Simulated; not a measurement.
# Energy of ThS along a strain of the cell

System: ThS (2 atoms in the cell).
Method: DFT PBEsol, scalar-relativistic, plane waves, PAW, no spin polarisation.

The 7 runs differ only in the geometry, by a strain of the cell at fixed fractional positions. Against run 4, the strain is εxx = 0.63 η, εxy = η, εxz = η, εyy = 0.63 η, εyz = η and εzz = 0.63 η. The structure was built on a prototype by a generator; it need not be a known phase.

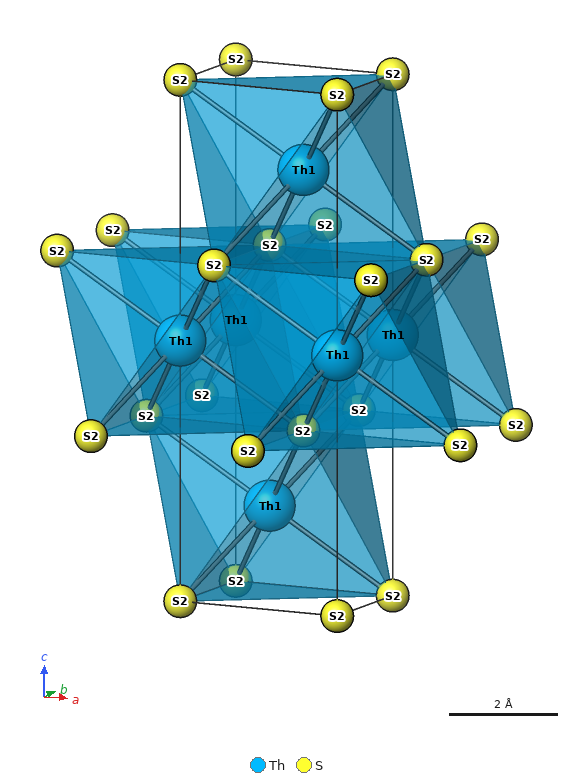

Figure 1. The structure of run 4 (polyhedral view of the cell 3 times as large as that of the calculation, set on its symmetry axes, seen at an oblique angle; polyhedra are completed across the faces of the cell; atoms are numbered from 1 in the order of the input).

**Input of run 4**
```yaml
crystal:
  lattice:
    - [-0.0576514773, 2.8540392979, 2.8540392979]
    - [2.8540392979, -0.0576514773, 2.8540392979]
    - [2.8540392979, 2.8540392979, -0.0576514773]
  atoms:
    - { symbol: Th, position: [0.5, 0.5, 0.5] }
    - { symbol: S, position: [0.0, 0.0, 0.0] }
basis:
  ecutwfc: 420
kpoints:
  mp_grid: { grid: [16, 16, 16] }
hamiltonian:
  xc: pbesol
scf:
  occupations: { method: gaussian, width: 0.15 }
output:
  forces: true
  stress: true
  eigenvalues: true
```

Command:
```bash
dft run input.yaml --threads 2 --pin off --max-ram 5120MiB --backend cpu --events-out ev --progress --plain --runs-dir out
```

Run 3 differs from it as follows:
```diff
-    - [-0.0576514773, 2.8540392979, 2.8540392979]
-    - [2.8540392979, -0.0576514773, 2.8540392979]
-    - [2.8540392979, 2.8540392979, -0.0576514773]
+    - [-0.1139760984, 2.8084879638, 2.8084879638]
+    - [2.8084879638, -0.1139760984, 2.8084879638]
+    - [2.8084879638, 2.8084879638, -0.1139760984]
```

**Results, with one run withheld**

```tsv
run	strain parameter η (%)	free energy per atom, from the lowest run given (meV)	pressure (GPa)
1	−2.9143	6.07	−0.68
2	−1.9652	0.00	−2.81
3	−0.9927	?	?
4	0.0000	17.22	−6.70
5	1.0154	37.76	−8.45
6	2.0533	64.76	−10.04
7	3.1132	98.01	−11.45
```

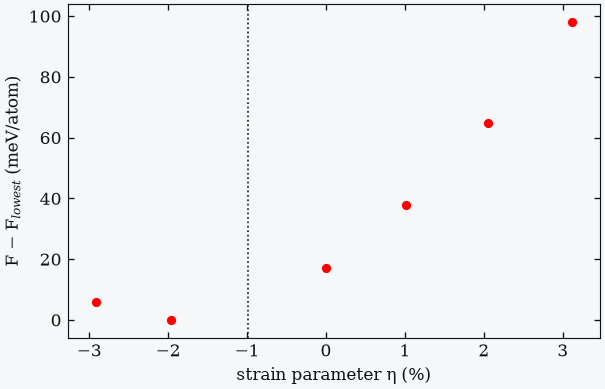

Figure 2. Free energy per atom of the runs given; the dotted line marks run 3.

Fit the runs given and predict run 3.

A cubic polynomial in the coordinate, fitted to the 6 runs given, misses them by at most 0.32 meV per atom. With x = η − 0.2171, it reads F = 20.815 + 18.41 x + 3.5676 x² − 0.25386 x³ (meV per atom). At run 3 it gives 4.21 meV per atom, and the run itself gives 4.12. The fit has its minimum at η = −1.8894 %.

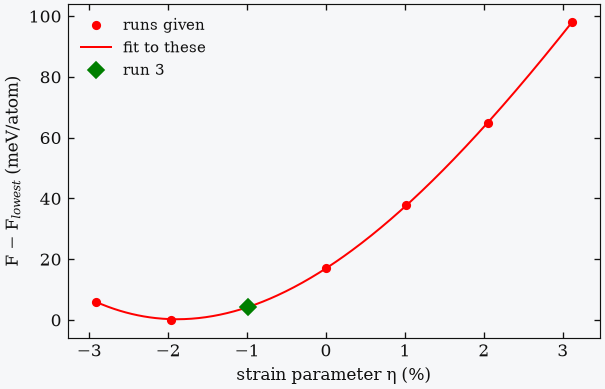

Figure 3. The fit and the withheld run.

**Output, shortened to warnings, some set-up lines, iterations and results (run 3)**
```
Basis set: ecut = 420 eV, 911 PW (Γ), exchange–correlation on 54×54×54 points (8 copies of the dense FFT grid, shifted against one another)
Symmetry: 12 space group operations
k-points: 417 of 4096
Initial density: superposition of atomic densities (neutral atoms: chi_scale 0, normalization atom), corrected by the library's trained network
[...]
SCF iter   1: F=—  HF=-13944.907687 eV  |F-HF|=—  |Δ(HF+E_count)|=         —  Δρ=3.61e-3  dr2=6.42e-3  ethr=1.77e-3  ⟨swp⟩=4.6  Hψ=27744  notcnv=0
SCF iter   2: F=—  HF=-13944.906047 eV  |F-HF|=—  |Δ(HF+E_count)|=   1.64e-3  Δρ=1.91e-3  dr2=1.43e-3  ethr=3.57e-5  ⟨swp⟩=2.1  Hψ=12215  notcnv=0
SCF iter   3: F=—  HF=-13944.905970 eV  |F-HF|=—  |Δ(HF+E_count)|=   7.76e-5  Δρ=3.16e-4  dr2=3.63e-5  ethr=7.93e-6  ⟨swp⟩=2.2  Hψ=7759  notcnv=0
SCF iter   4: F=—  HF=-13944.905961 eV  |F-HF|=—  |Δ(HF+E_count)|=   9.24e-6  Δρ=9.27e-5  dr2=2.99e-6  ethr=2.02e-7  ⟨swp⟩=2.4  Hψ=8137  notcnv=0
SCF iter   5: F=—  HF=-13944.905961 eV  |F-HF|=—  |Δ(HF+E_count)|=   3.85e-7  Δρ=1.70e-5  dr2=1.16e-7  ethr=1.66e-8  ⟨swp⟩=2.3  Hψ=8208  notcnv=0
SCF iter   6: F=-13944.905961 eV  HF=-13944.905961 eV  |F-HF|=9.02e-10  |Δ(HF+E_count)|=   3.87e-9  Δρ=3.38e-6  dr2=5.98e-9  ethr=5.56e-10  ⟨swp⟩=5.0  Hψ=24557  notcnv=0
SCF 1 converged in 6 iterations: F = -13944.905961 eV  dr2 = 5.98e-9
SCF converged after 6 iterations
Free energy (F): -13944.905961 eV
Harris-Foulkes:  -13944.905961 eV  (|F-HF|=9.02e-10)
Internal energy: -13944.891588 eV  (E = F + TS)
E sigma→0 (E₀):  -13944.898774 eV
Entropy (-TS):   -0.014373 eV (-7.187 meV/atom)
Fermi energy:    14.599186 eV
--- Per-component energies (eV) ---
  E_band       = 14.817825
  E_kinetic    = 335.722881
  E_local      = -396.575858  (includes V_loc(G=0)·N_el)
  E_nonlocal   = 189.485581
  E_hartree    = 103.572435
  E_xc         = -483.601264
  E_vxc        = -267.318502  (∫ρ·V_xc dr)
  E_paw        = -12459.069211  (= ΣΔE_a)
  E_vpaw       = -53.642123  (= ΣTr[D̂ρ^β])
  E_aug_tail   = 0.000001  (compensation charges beyond the density's cutoff)
  E_ewald      = -1234.625431
  E_core_change = 0.199278  (= ΣΔE_core)
  E_smearing   = -0.014373  (= −TS)
  E_closure    = 0.000000  (closes the sum)
  Σ components = -13944.905961   (vs F -13944.905961, Δ=0.00e0)
--- Forces (eV/Å), atoms counted from 1 ---
  atom   1  Th     0.00000000     0.00000000     0.00000000
  atom   2  S     -0.00000000     0.00000000     0.00000000
  max |Σ_I F_I| component: 8.41e-30 eV/Å
--- Stress (GPa, compression-positive) ---
       -4.812004       0.530666       0.530666
        0.530666      -4.812004       0.530666
        0.530666       0.530666      -4.812004
  P = ⅓ Tr σ = -4.8120 GPa (-48.120 kbar)
```

Notes: Spin–orbit coupling is left out, which matters for Th.

Timing: 7 timed runs behind this (PBEsol single point; inputs of 2 atoms) took 2.7 to 6.9 s of wall time each (median 6.5 s), on 2 threads of Arm Neoverse V2. The hosts were shared, so the times are rough. The program was a development build.
